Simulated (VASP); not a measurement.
## HCl on Si(100), buckled dimers

Aim: how strongly HCl binds to Si(100), buckled dimers, and how it shifts the vacuum level. The molecule starts over a lower dimer atom site, upright.

Main program and level: VASP 6.6.1; PBE with D3(BJ); plane waves and PAW (Si, H), in the first sound run; inputs show where later runs differ.

## (1) Set-up

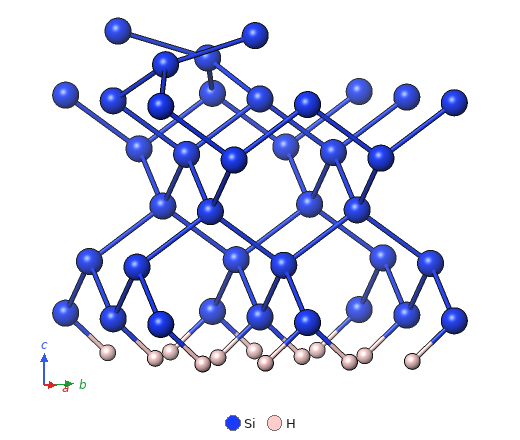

Start, viewed from the side, with the c axis up; silicon blue, hydrogen pink. Some periodic images of atoms are drawn too.

The cell holds 32 atoms: 24 Si and 8 H. Its edges and angles: a = 7.707 Å, b = 7.707 Å, c = 26.295 Å, α = 90.0°, β = 90.0°, γ = 90.0°. It derives from Si. six layers of Si with buckled dimers on top and H below. Vacuum lies along c.

## (2) Surface relaxation

The free atoms relax, while those held by selective dynamics keep their cut positions.

Contents of INCAR:

```
SYSTEM = Si3H
PREC = Normal
ENCUT = 300
EDIFF = 1E-05
NELM = 120
ISMEAR = 0
SIGMA = 0.05
LREAL = Auto
ALGO = Fast
GGA = PE
IVDW = 12
NBANDS = 80
LORBIT = 11
LWAVE = .FALSE.
LCHARG = .FALSE.
KPAR = 4
NCORE = 2
IBRION = 2
NSW = 40
ISIF = 2
EDIFFG = -0.03
POTIM = 0.4
MAXMIX = 40
IDIPOL = 3
LDIPOL = .TRUE.
DIPOL = 0.5 0.5 0.411
```

Contents of POSCAR:

```
Si3H
1.0
    7.7074639149      0.0000000000      0.0000000000
    0.0000000000      7.7074639149      0.0000000000
    0.0000000000      0.0000000000     26.2952480000
Si H
24 8
Selective dynamics
Direct
    0.0000000000      0.0000000000      0.3233576700  F F F
    0.5000000000      0.0000000000      0.3233576700  F F F
    0.0000000000      0.5000000000      0.3233576700  F F F
    0.5000000000      0.5000000000      0.3233576700  F F F
    0.2500000000      0.0000000000      0.3751731100  F F F
    0.7500000000      0.0000000000      0.3751731100  F F F
    0.2500000000      0.5000000000      0.3751731100  F F F
    0.7500000000      0.5000000000      0.3751731100  F F F
    0.2500000000      0.2500000000      0.4269885600  T T T
    0.7500000000      0.2500000000      0.4269885600  T T T
    0.2500000000      0.7500000000      0.4269885600  T T T
    0.7500000000      0.7500000000      0.4269885600  T T T
    0.0000000000      0.2500000000      0.4788040000  T T T
    0.5000000000      0.2500000000      0.4788040000  T T T
    0.0000000000      0.7500000000      0.4788040000  T T T
    0.5000000000      0.7500000000      0.4788040000  T T T
    0.0000000000      0.0000000000      0.5306194500  T T T
    0.5000000000      0.0000000000      0.5306194500  T T T
    0.0000000000      0.5000000000      0.5306194500  T T T
    0.5000000000      0.5000000000      0.5306194500  T T T
    0.2500000000      0.0973082700      0.5938438000  T T T
    0.7500000000      0.0973082700      0.5672230200  T T T
    0.2500000000      0.4026917300      0.5672230200  T T T
    0.7500000000      0.4026917300      0.5938438000  T T T
    0.0000000000      0.1430561400      0.2852226400  F F F
    0.0000000000      0.8569438600      0.2852226400  F F F
    0.5000000000      0.1430561400      0.2852226400  F F F
    0.5000000000      0.8569438600      0.2852226400  F F F
    0.0000000000      0.6430561400      0.2852226400  F F F
    0.0000000000      0.3569438600      0.2852226400  F F F
    0.5000000000      0.6430561400      0.2852226400  F F F
    0.5000000000      0.3569438600      0.2852226400  F F F
```

Contents of KPOINTS:

```
Automatic mesh
0
Gamma
3 3 1
0 0 0
```

PAW data sets: Si and H (PBE family, release 64).

Started as:

```sh
$ mpirun -np 8 vasp_std
```

The program printed:

```text
[banner, memory and clock lines left out]
running    8 mpi-ranks, on    1 nodes
 distrk:  each k-point on    2 cores,    4 groups
 distr:  one band on    2 cores,    1 groups

 POSCAR found type information on POSCAR SiH
 POSCAR found :  2 types and      32 ions
 LDA part: xc-table for (Slater+PW92), standard interpolation
 POSCAR, INCAR and KPOINTS ok, starting setup
 FFT: planning ... GRIDC
 FFT: planning ... GRID_SOFT
 FFT: planning ... GRID
 WAVECAR not read
 entering main loop
       N       E                     dE             d eps       ncg     rms          rms(c)
DAV:   1     0.387752363777E+03    0.38775E+03   -0.24659E+04   640   0.607E+02
DAV:   2    -0.107070891680E+03   -0.49482E+03   -0.47660E+03   888   0.151E+02
DAV:   3    -0.152990379286E+03   -0.45919E+02   -0.45254E+02   760   0.462E+01
DAV:   4    -0.154484801264E+03   -0.14944E+01   -0.14886E+01   920   0.989E+00
DAV:   5    -0.154543933181E+03   -0.59132E-01   -0.59092E-01   896   0.187E+00    0.192E+01
RMM:   6    -0.150753956961E+03    0.37900E+01   -0.26668E+00   640   0.299E+00    0.113E+01
RMM:   7    -0.149340398000E+03    0.14136E+01   -0.44625E+00   644   0.437E+00    0.160E+00
RMM:   8    -0.149302978287E+03    0.37420E-01   -0.48631E-01   661   0.186E+00    0.945E-01
RMM:   9    -0.149274233235E+03    0.28745E-01   -0.16726E-01   665   0.971E-01    0.329E-01
RMM:  10    -0.149274159588E+03    0.73646E-04   -0.40162E-02   738   0.472E-01    0.296E-01
RMM:  11    -0.149273342267E+03    0.81732E-03   -0.70911E-03   672   0.224E-01    0.127E-01
RMM:  12    -0.149272545427E+03    0.79684E-03   -0.50658E-03   658   0.161E-01    0.561E-02
RMM:  13    -0.149274362861E+03   -0.18174E-02   -0.15966E-03   689   0.942E-02    0.306E-02
RMM:  14    -0.149275706146E+03   -0.13433E-02   -0.64926E-04   650   0.575E-02    0.211E-02
RMM:  15    -0.149276891909E+03   -0.11858E-02   -0.28904E-04   635   0.378E-02    0.137E-02
RMM:  16    -0.149277399672E+03   -0.50776E-03   -0.98645E-05   570   0.230E-02    0.776E-03
RMM:  17    -0.149277857359E+03   -0.45769E-03   -0.42247E-05   510   0.156E-02    0.451E-03
RMM:  18    -0.149277972269E+03   -0.11491E-03   -0.18415E-05   456   0.947E-03    0.415E-03
RMM:  19    -0.149278104575E+03   -0.13231E-03   -0.11452E-05   441   0.712E-03    0.129E-03
RMM:  20    -0.149278129722E+03   -0.25147E-04   -0.33488E-06   395   0.412E-03    0.102E-03
RMM:  21    -0.149278151458E+03   -0.21735E-04   -0.12574E-06   348   0.279E-03    0.598E-04
RMM:  22    -0.149278167105E+03   -0.15647E-04   -0.79292E-07   291   0.237E-03    0.333E-04
RMM:  23    -0.149278174668E+03   -0.75631E-05   -0.56136E-07   273   0.213E-03
   1 F= -.15552556E+03 E0= -.15552509E+03  d E =-.155526E+03
 curvature:   0.00 expect dE= 0.000E+00 dE for cont linesearch  0.000E+00
 trial: gam= 0.00000 g(F)=  0.452E+00 g(S)=  0.000E+00 ort = 0.000E+00 (trialstep = 0.100E+01)
 search vector abs. value=  0.452E+00
 bond charge predicted
       N       E                     dE             d eps       ncg     rms          rms(c)
DAV:   1    -0.149698258923E+03   -0.42009E+00   -0.40108E+00   688   0.453E+00    0.934E-01
RMM:   2    -0.149704549584E+03   -0.62907E-02   -0.21631E-01   646   0.127E+00    0.359E-01
RMM:   3    -0.149710312736E+03   -0.57632E-02   -0.44235E-02   667   0.637E-01    0.164E-01
RMM:   4    -0.149711108267E+03   -0.79553E-03   -0.11338E-02   727   0.318E-01    0.129E-01
RMM:   5    -0.149711800012E+03   -0.69175E-03   -0.17380E-03   676   0.126E-01    0.400E-02
RMM:   6    -0.149711844640E+03   -0.44628E-04   -0.69580E-04   733   0.668E-02    0.160E-02
RMM:   7    -0.149712160464E+03   -0.31582E-03   -0.84504E-05   593   0.243E-02    0.100E-02
RMM:   8    -0.149712295290E+03   -0.13483E-03   -0.29819E-05   476   0.130E-02    0.609E-03
RMM:   9    -0.149712328977E+03   -0.33688E-04   -0.10405E-05   450   0.760E-03    0.280E-03
RMM:  10    -0.149712340656E+03   -0.11679E-04   -0.50227E-06   438   0.526E-03    0.109E-03
RMM:  11    -0.149712349492E+03   -0.88356E-05   -0.17949E-06   366   0.341E-03
   2 F= -.15593171E+03 E0= -.15593159E+03  d E =-.406147E+00
[... from here on, the cycles between the ionic steps are left out ...]
   3 F= -.15635008E+03 E0= -.15634991E+03  d E =-.824516E+00
   4 F= -.15635826E+03 E0= -.15635808E+03  d E =-.832700E+00
   5 F= -.15635931E+03 E0= -.15635913E+03  d E =-.833749E+00
   6 F= -.15647727E+03 E0= -.15647705E+03  d E =-.117959E+00
   7 F= -.15650701E+03 E0= -.15650679E+03  d E =-.147695E+00
   8 F= -.15657048E+03 E0= -.15657024E+03  d E =-.634683E-01
   9 F= -.15658167E+03 E0= -.15658140E+03  d E =-.746613E-01
  10 F= -.15660270E+03 E0= -.15660261E+03  d E =-.210357E-01
  11 F= -.15660774E+03 E0= -.15660771E+03  d E =-.260666E-01
  12 F= -.15660872E+03 E0= -.15660869E+03  d E =-.270517E-01
  13 F= -.15661579E+03 E0= -.15661578E+03  d E =-.706625E-02
  14 F= -.15661588E+03 E0= -.15661587E+03  d E =-.715932E-02
  15 F= -.15662023E+03 E0= -.15662022E+03  d E =-.434859E-02
  16 F= -.15662032E+03 E0= -.15662032E+03  d E =-.444203E-02
  17 F= -.15662038E+03 E0= -.15662038E+03  d E =-.450321E-02
  18 F= -.15662246E+03 E0= -.15662245E+03  d E =-.207747E-02
  19 F= -.15662289E+03 E0= -.15662288E+03  d E =-.250673E-02
  20 F= -.15662399E+03 E0= -.15662397E+03  d E =-.110120E-02
  21 F= -.15662400E+03 E0= -.15662398E+03  d E =-.110738E-02
 curvature:  -1.93 expect dE=-0.554E-03 dE for cont linesearch -0.187E-06
 trial: gam= 0.24499 g(F)=  0.287E-03 g(S)=  0.000E+00 ort =-0.146E-04 (trialstep = 0.239E+01)
 search vector abs. value=  0.412E-03
 bond charge predicted
       N       E                     dE             d eps       ncg     rms          rms(c)
DAV:   1    -0.150404967472E+03    0.23090E-03   -0.19061E-02   680   0.340E-01    0.603E-02
RMM:   2    -0.150404939358E+03    0.28113E-04   -0.10203E-03   645   0.926E-02    0.525E-02
RMM:   3    -0.150405048298E+03   -0.10894E-03   -0.22610E-04   659   0.456E-02    0.349E-02
RMM:   4    -0.150405076268E+03   -0.27970E-04   -0.50311E-05   570   0.226E-02    0.233E-02
RMM:   5    -0.150405064995E+03    0.11273E-04   -0.14578E-05   443   0.106E-02    0.116E-02
RMM:   6    -0.150405065872E+03   -0.87709E-06   -0.53459E-06   425   0.661E-03
  22 F= -.15662416E+03 E0= -.15662413E+03  d E =-.162925E-03
 trial-energy change:   -0.000163  1 .order   -0.000224   -0.000677    0.000229
 step:   1.5669(harm=  1.7852)  dis= 0.00240  next Energy=  -156.624202 (dE=-0.205E-03)
 reached required accuracy - stopping structural energy minimisation
```

Elapsed: 4.7 min, on 8 MPI ranks of Intel Xeon Platinum 8259CL at 2.50GHz (Skylake/Cascade Lake), shared host; peak memory 3 GiB; 37 min of CPU time.

Lines that name or quote the potential files are left out of all logs, and their timing lines are given in words.

From OUTCAR (step 2):

```text
ion  position               nearest neighbor table
   1  0.000  0.000  0.323-  25 1.49  26 1.49   5 2.36   6 2.36
   2  0.500  0.000  0.323-  27 1.49  28 1.49   5 2.36   6 2.36
   3  0.000  0.500  0.323-  29 1.49  30 1.49   7 2.36   8 2.36
   4  0.500  0.500  0.323-  31 1.49  32 1.49   7 2.36   8 2.36
   5  0.250  0.000  0.375-   1 2.36   2 2.36   9 2.36  11 2.36
   6  0.750  0.000  0.375-   1 2.36   2 2.36  10 2.36  12 2.36
   7  0.250  0.500  0.375-   3 2.36   4 2.36   9 2.36  11 2.36
   8  0.750  0.500  0.375-   3 2.36   4 2.36  10 2.36  12 2.36
   9  0.250  0.250  0.427-  13 2.36  14 2.36   5 2.36   7 2.36
  10  0.750  0.250  0.427-  13 2.36  14 2.36   6 2.36   8 2.36
  11  0.250  0.750  0.427-  15 2.36  16 2.36   5 2.36   7 2.36
  12  0.750  0.750  0.427-  15 2.36  16 2.36   6 2.36   8 2.36
  13  0.000  0.250  0.479-   9 2.36  10 2.36  17 2.36  19 2.36
  14  0.500  0.250  0.479-   9 2.36  10 2.36  18 2.36  20 2.36
  15  0.000  0.750  0.479-  11 2.36  12 2.36  17 2.36  19 2.36
  16  0.500  0.750  0.479-  11 2.36  12 2.36  18 2.36  20 2.36
  17  0.000  0.000  0.531-  22 2.28  15 2.36  13 2.36  21 2.65
  18  0.500  0.000  0.531-  22 2.28  16 2.36  14 2.36  21 2.65
  19  0.000  0.500  0.531-  23 2.28  15 2.36  13 2.36  24 2.65
  20  0.500  0.500  0.531-  23 2.28  16 2.36  14 2.36  24 2.65
  21  0.250  0.097  0.594-  23 2.46  18 2.65  17 2.65
  22  0.750  0.097  0.567-  17 2.28  18 2.28  24 2.46
  23  0.250  0.403  0.567-  19 2.28  20 2.28  21 2.46
  24  0.750  0.403  0.594-  22 2.46  20 2.65  19 2.65
  25  0.000  0.143  0.285-   1 1.49
  26  0.000  0.857  0.285-   1 1.49
  27  0.500  0.143  0.285-   2 1.49
  28  0.500  0.857  0.285-   2 1.49
  29  0.000  0.643  0.285-   3 1.49
  30  0.000  0.357  0.285-   3 1.49
  31  0.500  0.643  0.285-   4 1.49
  32  0.500  0.357  0.285-   4 1.49

  LATTYP: Found a simple tetragonal cell.
 ALAT       =     7.7074639149
 C/A-ratio  =     3.4116602154

 Subroutine GETGRP returns: Found  4 space group operations
 (whereof  1 operations were pure point group operations)

The static configuration has the point symmetry C_1 .
 The point group associated with its full space group is C_2v.

 Found      4 irreducible k-points:

   k-points           NKPTS =      4   k-points in BZ     NKDIM =      4   number of bands    NBANDS=     80

   dimension x,y,z NGX =    36 NGY =   36 NGZ =  112
   dimension x,y,z NGXF=    72 NGYF=   72 NGZF=  224

   ENCUT  =  300.0 eV  22.05 Ry    4.70 a.u.  10.89 10.89 37.14*2*pi/ulx,y,z

   NELECT =     104.0000    total number of electrons

 k-points in reciprocal lattice and weights: Automatic mesh
   0.00000000  0.00000000  0.00000000       0.111
   0.33333333  0.00000000  0.00000000       0.222
   0.00000000  0.33333333  0.00000000       0.222
   0.33333333  0.33333333  0.00000000       0.444

 Edisp (eV)   -6.21880

 dipolmoment           0.000000      0.000000      0.027132 electrons x Angstroem

 average (electrostatic) potential at core
       1 -90.1251       2 -90.1251       3 -90.1251       4 -90.1251       5 -90.4760
       6 -90.4952       7 -90.4952       8 -90.4760       9 -90.3994      10 -90.3994
      11 -90.7246      12 -90.7246      13 -90.5641      14 -90.5641      15 -90.7952
      16 -90.7952      17 -90.6531      18 -90.6531      19 -90.6531      20 -90.6531
      21 -90.2195      22 -91.0937      23 -91.0937      24 -90.2195      25 -37.7332
      26 -37.6509      27 -37.7332      28 -37.6509      29 -37.6509      30 -37.7332
      31 -37.6509      32 -37.7332

 E-fermi :  -1.5952

 k-point     1 :       0.0000    0.0000    0.0000
  band No.  band energies     occupation
    ...
     48      -2.3593      2.00000
     49      -2.2560      2.00000
     50      -2.2205      2.00000
     51      -1.9841      2.00000
     52      -1.9665      2.00000
     53      -1.4855      0.00192
     54      -0.6425      0.00000
     55      -0.5626      0.00000
     56      -0.4763      0.00000
     57      -0.2521      0.00000
    ...

 k-point     2 :       0.3333    0.0000    0.0000
  band No.  band energies     occupation
    ...
     48      -2.6924      2.00000
     49      -2.3417      2.00000
     50      -2.2697      2.00000
     51      -2.1490      2.00000
     52      -1.8045      2.00000
     53      -0.8610      0.00000
     54      -0.7157      0.00000
     55      -0.0604      0.00000
     56       0.1289      0.00000
     57       0.3422      0.00000
    ...

 k-point     3 :       0.0000    0.3333    0.0000
  band No.  band energies     occupation
    ...
     48      -2.4867      2.00000
     49      -2.2340      2.00000
     50      -2.0594      2.00000
     51      -1.9226      2.00000
     52      -1.8734      2.00000
     53      -1.3682      0.00000
     54      -0.6322      0.00000
     55      -0.0580      0.00000
     56       0.0999      0.00000
     57       0.2120      0.00000
    ...

 Edisp (eV)   -6.21909

  Total      -5.53971     4.58067    -6.10333     0.00000     0.00000     0.00000
  in kB      -5.68195     4.69829    -6.26004     0.00000     0.00000     0.00000
  external pressure =       -2.41 kB  Pullay stress =        0.00 kB

  energy-cutoff  :      300.00
  volume of cell :     1562.07
      direct lattice vectors                 reciprocal lattice vectors
     7.707463915  0.000000000  0.000000000     0.129744364  0.000000000  0.000000000
     0.000000000  7.707463915  0.000000000     0.000000000  0.129744364  0.000000000
     0.000000000  0.000000000 26.295248000     0.000000000  0.000000000  0.038029685

 POSITION                                       TOTAL-FORCE (eV/Angst)
 -----------------------------------------------------------------------------------
      0.00000      0.00000      8.50277         0.002512     -0.157894     -0.269837
      3.85373      0.00000      8.50277        -0.002512     -0.157894     -0.269837
      0.00000      3.85373      8.50277        -0.002512      0.157894     -0.269837
      3.85373      3.85373      8.50277         0.002512      0.157894     -0.269837
      1.92687      0.00000      9.86527        -0.000000     -0.451705     -0.316484
      5.78060      0.00000      9.86527        -0.000000     -0.303027     -0.299396
      1.92687      3.85373      9.86527         0.000000      0.303027     -0.299396
      5.78060      3.85373      9.86527         0.000000      0.451705     -0.316484
      1.92687      1.91866     11.14804         0.000000     -0.018348      0.005798
      5.78060      1.93508     11.14804        -0.000000      0.018348      0.005798
      1.92687      5.77180     11.28975        -0.000000     -0.000194     -0.005232
      5.78060      5.78940     11.28975         0.000000      0.000194     -0.005232
      0.00000      1.92687     12.45796         0.000000      0.000000     -0.010081
      3.85373      1.92687     12.45796         0.000000      0.000000     -0.010081
      0.00000      5.78060     12.69796         0.000000      0.000000      0.009656
      3.85373      5.78060     12.69796         0.000000      0.000000      0.009656
      0.11479      0.09264     13.96918         0.006348     -0.002255     -0.015828
      3.73895      0.09264     13.96918        -0.006348     -0.002255     -0.015828
      7.59268      3.76110     13.96918        -0.006348      0.002255     -0.015828
      3.96852      3.76110     13.96918         0.006348      0.002255     -0.015828
      1.92687      0.62306     15.43648        -0.000000      0.006009      0.004848
      5.78060      0.97714     14.71303        -0.000000     -0.003999     -0.001392
      1.92687      2.87659     14.71303         0.000000      0.003999     -0.001392
      5.78060      3.23068     15.43648         0.000000     -0.006009      0.004848
      0.00000      1.10260      7.50000         0.005250      0.128625      0.312685
      0.00000      6.60486      7.50000        -0.011282     -0.108596      0.279122
      3.85373      1.10260      7.50000        -0.005250      0.128625      0.312685
      3.85373      6.60486      7.50000         0.011282     -0.108596      0.279122
      0.00000      4.95633      7.50000         0.011282      0.108596      0.279122
      0.00000      2.75113      7.50000        -0.005250     -0.128625      0.312685
      3.85373      4.95633      7.50000        -0.011282      0.108596      0.279122
      3.85373      2.75113      7.50000         0.005250     -0.128625      0.312685
 -----------------------------------------------------------------------------------
    total drift:                               -0.000000     -0.000000      0.102591

  FREE ENERGIE OF THE ION-ELECTRON SYSTEM (eV)
  ---------------------------------------------------
  free  energy   TOTEN  =      -156.6241597964 eV

  energy  without entropy=     -156.6241061345  energy(sigma->0) =     -156.62413297

 reached required accuracy - stopping structural energy minimisation

 vacuum level on the upper side and lower side of the slab         3.360         3.277

 total charge
# of ion       s       p       d       tot
------------------------------------------
    1        0.745   1.000   0.000   1.745
    2        0.745   1.000   0.000   1.745
    3        0.745   1.000   0.000   1.745
    4        0.745   1.000   0.000   1.745
    5        0.746   0.953   0.000   1.699
    6        0.746   0.952   0.000   1.698
    7        0.746   0.952   0.000   1.698
    8        0.746   0.953   0.000   1.699
    9        0.754   0.971   0.000   1.725
   10        0.754   0.971   0.000   1.725
   11        0.750   0.911   0.000   1.661
   12        0.750   0.911   0.000   1.661
   13        0.764   0.922   0.000   1.686
   14        0.764   0.922   0.000   1.686
   15        0.750   0.907   0.000   1.658
   16        0.750   0.907   0.000   1.658
   17        0.758   0.908   0.000   1.666
   18        0.758   0.908   0.000   1.666
   19        0.758   0.908   0.000   1.666
   20        0.758   0.908   0.000   1.666
   21        0.825   0.815   0.000   1.639
   22        0.813   0.816   0.000   1.629
   23        0.813   0.816   0.000   1.629
   24        0.825   0.815   0.000   1.639
   25        0.572   0.015   0.000   0.586
   26        0.573   0.015   0.000   0.587
   27        0.572   0.015   0.000   0.586
   28        0.573   0.015   0.000   0.587
   29        0.573   0.015   0.000   0.587
   30        0.572   0.015   0.000   0.586
   31        0.573   0.015   0.000   0.587
   32        0.572   0.015   0.000   0.586
--------------------------------------------------
tot         22.887  22.243   0.000  45.130

[... 1 further part left out ...]
```

The gap is read on the k-mesh alone, so it is an upper bound where the band edges lie off the mesh. The run keeps the 4 symmetry operations of its start, so it cannot find a distortion of lower symmetry.

(Continued in part 2 of 10.)

[Lines on the potential files, build, host, timing and source positions are cut from VASP's logs without a mark.]

[Logs are printed without paths, hosts, clocks, repeated set-up lines and the standing remarks that a program may print on its own settings, such as how far it seeks lower states.]

[Hosts, paths, dates, database ids (printed as entryN), source tags and the programs' standing remarks are cut or masked in the printed files.]

[Runs that stopped without an error message from VASP are left out.]

[In band tables of VASP the shares of atoms and orbitals are scaled to a sum of 1 inside the atoms' spheres.]
